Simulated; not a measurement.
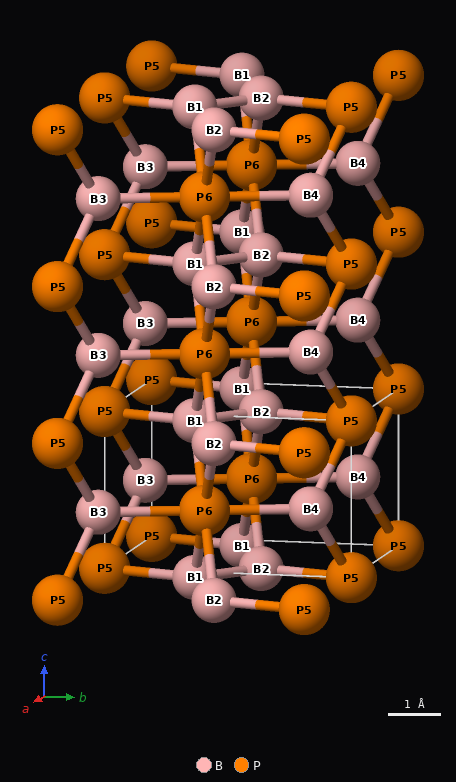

Fig. 1: The structure (ball-and-stick view of the cell of the calculation, repeated 2 × 1 × 3, seen slightly off an axis; atoms are numbered from 1 in the order of the input). Near neighbours in the crystal (not all of them lie inside the picture): B has 1 B at 1.68 Å and 3 P at 2.08 to 2.09 Å; P has 6 B at 2.08 to 2.09 Å.

## Single-point calculation of B$_{2}$P

B$_{2}$P (6 atoms in the cell), computed with DFT, PBE, plane waves, PAW, no spin polarisation.

The structure was made by swapping elements on the sites of another compound; it need not be a known phase. Some settings of this run were made unusual or wrong on purpose. Figures and captions count atoms from 1; the log counts them from 0 in places.

Input
```yaml
crystal:
  lattice:
    - [3.9809702539, 0.0, 0.0]
    - [0.0, 4.9373886177, 0.0]
    - [0.0, 0.0, 3.0929228483]
  atoms:
    - { symbol: B, position: [0.169625241, 0.3980337213, 0.0] }
    - { symbol: B, position: [0.830374759, 0.6019662787, 0.0] }
    - { symbol: B, position: [0.669625241, 0.1019662787, 0.5] }
    - { symbol: B, position: [0.330374759, 0.8980337213, 0.5] }
    - { symbol: P, position: [0.0, 0.0, 0.0] }
    - { symbol: P, position: [0.5, 0.5, 0.5] }
basis:
  ecutwfc: 420
kpoints:
  mp_grid: { grid: [10, 8, 12] }
hamiltonian:
  xc: pbe
scf:
  occupations: { method: fermi_dirac, width: 1.0 }
  max_iter: 75
output:
  forces: true
  eigenvalues: true
  stress: true
```

Run on 1 thread of Arm Neoverse V2, 24 GiB of memory available, shared host.

Launched with:
```bash
dft run input.yaml --threads 1 --pin off --max-ram 2560MiB --backend cpu --events-out ev --progress --plain --runs-dir out
```

Log
```
band count auto-derived: 24 (N_el = 22.0; filled up to band 11; 17 by the electrons, moments and atoms)
Engine: dft, aarch64-unknown-linux-gnu
Pseudopotentials: kind: paw
Pseudopotential: B, paw, valence charge 3, recommended cutoff 420 eV (normal), B.paw
Pseudopotential: P, paw, valence charge 5, recommended cutoff 420 eV (normal), P.paw
Functional definition: PBE
  parameter kappa = 0.804
  parameter beta = 0.06672455060314922
  exchange = pbe_x(kappa = kappa, mu = beta*pi^2/3)
  correlation = pbe_c(beta = beta)
Crystal: 6 atoms, lattice volume = 60.793 Å³
Basis set: ecut = 420 eV, 1199 PW (Γ), exchange–correlation on 54×72×48 points (8 copies of the dense FFT grid, shifted against one another)
Bands: 24, of which v1, the nominal top of the filled ones, is band 11 counted from 1 (10 counted from 0)
Symmetry: 8 space group operations
Space group: Pnnm (ITA 58), of the structure as read, at distance tolerance 3.9e-5 Å
k-points: 210 of 960
Non-local potential: B, projectors of the file, l = 0: 2, l = 1: 2, l = 2: 1
Non-local potential: P, projectors of the file, l = 0: 2, l = 1: 2, l = 2: 2
PAW form: soft (Blöchl's): semilocal exchange-correlation on the pseudo side does not see the compensation charge
PAW one-centre angular grid: B, 110 points (default); XC on 64 Gauss nodes
PAW one-centre angular grid: P, 110 points (default); XC on 64 Gauss nodes
Initial density: superposition of atomic densities (neutral atoms: chi_scale 0, normalization atom), corrected by the library's trained network
Initial wavefunctions: pseudopotential atomic-orbital guess
Functional: x = pbe(κ = 0.804, μ = 0.2195149727645171), c = pbe(β = 0.06672455060314922)
SCF iter   1: F=—  HF=-2134.298236 eV  |F-HF|=—  |Δ(HF+E_count)|=         —  Δρ=9.13e-3  dr2=3.99e-2  ethr=1.77e-3  ⟨swp⟩=5.4  Hψ=25949  notcnv=0
preconditioner: auto → Kerker (q_TF=auto, 2.303 Å⁻¹)  [metal: Δε(μ)=0.005 eV  Ē_g=12.983 eV  σ=1.000 eV  W_gap=0.00  n_scr=10 (ndim 8)  ℏωp=22.3 eV  f_vac=0.000  D(μ)=2.01/eV (n_scr^D=14)]
SCF iter   2: F=—  HF=-2134.289093 eV  |F-HF|=—  |Δ(HF+E_count)|=   9.14e-3  Δρ=5.18e-3  dr2=1.32e-2  ethr=1.82e-4  ⟨swp⟩=1.0  Hψ=6720  notcnv=0
SCF iter   3: F=—  HF=-2134.285041 eV  |F-HF|=—  |Δ(HF+E_count)|=   4.05e-3  Δρ=5.08e-4  dr2=1.04e-4  ethr=6.01e-5  ⟨swp⟩=2.7  Hψ=8157  notcnv=0
SCF iter   4: F=—  HF=-2134.285054 eV  |F-HF|=—  |Δ(HF+E_count)|=   1.25e-5  Δρ=1.54e-4  dr2=1.50e-5  ethr=4.71e-7  ⟨swp⟩=2.7  Hψ=9285  notcnv=0
SCF iter   5: F=—  HF=-2134.285061 eV  |F-HF|=—  |Δ(HF+E_count)|=   6.95e-6  Δρ=3.46e-5  dr2=8.87e-7  ethr=6.84e-8  ⟨swp⟩=2.0  Hψ=7551  notcnv=0
SCF iter   6: F=-2134.285061 eV  HF=-2134.285061 eV  |F-HF|=1.63e-8  |Δ(HF+E_count)|=   7.15e-8  Δρ=7.23e-6  dr2=3.52e-8  ethr=4.55e-10  ⟨swp⟩=7.0  Hψ=22560  notcnv=0
SCF 1 converged in 6 iterations: F = -2134.285061 eV  dr2 = 3.52e-8
  greatest PAW one-centre occupation: 0.767 electrons in one spin orbital (limit 2), on the P atom at site 5 (counted from 0), in its partial waves of l = 0
```

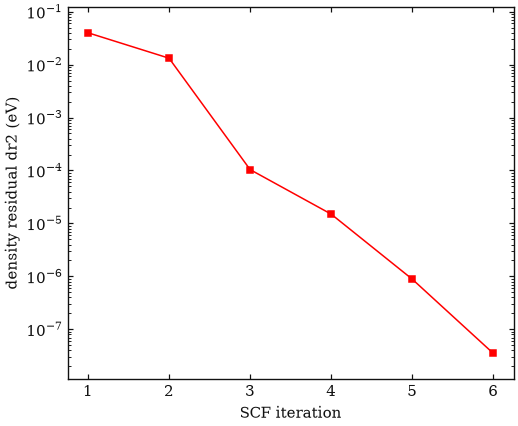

Fig. 2: Convergence of the self-consistent field: density residual dr2 against the SCF iteration. The residual falls at every step.

```
SCF converged after 6 iterations
Free energy (F): -2134.285061 eV
Harris-Foulkes:  -2134.285061 eV  (|F-HF|=1.63e-8)
Internal energy: -2127.830301 eV  (E = F + TS)
E sigma→0 (E₀):  -2131.057681 eV
Entropy (-TS):   -6.454760 eV (-1075.793 meV/atom)
Fermi energy:    9.421659 eV
--- Per-component energies (eV) ---
  E_band       = 75.382675
  E_kinetic    = 332.066388
  E_local      = -132.590125  (includes V_loc(G=0)·N_el)
  E_nonlocal   = 116.458758
  E_hartree    = 28.706583
  E_xc         = -250.197417
  E_vxc        = -272.586794  (∫ρ·V_xc dr)
  E_paw        = -1452.603196  (= ΣΔE_a)
  E_vpaw       = -25.379656  (= ΣTr[D̂ρ^β])
  E_aug_tail   = -0.000003  (compensation charges beyond the density's cutoff)
  E_ewald      = -769.671288
  E_smearing   = -6.454760  (= −TS)
  E_closure    = 0.000000  (closes the sum)
  Σ components = -2134.285061   (vs F -2134.285061, Δ=0.00e0)
--- Forces (eV/Å), atoms counted from 1 ---
  atom   1  B     -0.12645234    -0.02619319     0.00000000
  atom   2  B      0.12645234     0.02619319     0.00000000
  atom   3  B     -0.12645234     0.02619319     0.00000000
  atom   4  B      0.12645234    -0.02619319     0.00000000
  atom   5  P     -0.00000000     0.00000000     0.00000000
  atom   6  P      0.00000000     0.00000000     0.00000000
  max |Σ_I F_I| component: 2.78e-17 eV/Å
--- Stress (GPa, compression-positive) ---
        3.228010       0.000000       0.000000
        0.000000       4.003371       0.000000
        0.000000       0.000000       3.218678
  P = ⅓ Tr σ = 3.4834 GPa (34.834 kbar)
--- Band table (eV; the first three rows and the last of 210) ---
  k-point 0: bands = ["-6.1043", "-2.4633", "0.5504", "2.3920", "2.5298", "5.8999", "5.9004", "5.9253", "6.5726", "8.2470", "8.9659", "11.6422", "12.3483", "12.7973", "13.1699", "15.2794", "15.7439", "16.0155", "16.6113", "18.0929", "18.5534", "18.8740", "20.2507", "20.9608"]
  k-point 1: bands = ["-6.0110", "-2.3780", "0.6372", "2.3724", "2.6157", "5.2709", "5.9029", "5.9960", "6.5307", "8.2920", "8.5493", "11.9141", "12.3315", "12.4759", "13.0112", "14.6048", "15.9301", "16.4999", "17.1830", "17.9541", "18.5605", "19.2517", "19.3103", "21.2363"]
  k-point 2: bands = ["-5.7319", "-2.1304", "0.8963", "2.1400", "2.8724", "4.3336", "5.7892", "6.2006", "6.3620", "7.1020", "8.9778", "11.1463", "11.4205", "11.9832", "13.8658", "14.6738", "15.4532", "16.8333", "17.7922", "17.9151", "18.2367", "19.9281", "20.1149", "20.2375"]
  k-point 209: bands = ["-1.5738", "-1.5738", "1.0107", "1.0107", "1.0873", "1.0873", "2.8270", "2.8270", "7.8992", "7.8992", "10.3314", "10.3314", "11.1595", "11.1595", "15.1257", "15.1257", "16.1111", "16.1111", "18.5582", "18.5582", "18.6410", "18.6410", "20.8054", "20.8054"]
```

What the run reported

- outcome: converged
- space group (tolerance 0.01 Å): Pnnm (58)
- electrons treated: 22
- free energy: −2134.2851 eV
- Fermi energy: 9.422 eV
- gap on the k-point mesh: none (metallic)
- pressure: 3.48 GPa
- largest force (length of the vector): 0.129 eV/Å
- wall time: 13 s
- peak memory: 0.48 GiB

What went wrong

The input was spoiled on purpose: a smearing of electronvolts (`scf.occupations`). So wide a smearing fills empty bands and washes out gaps and moments. The run converged all the same; its numbers are those of the faulty input and shouldn't be used.
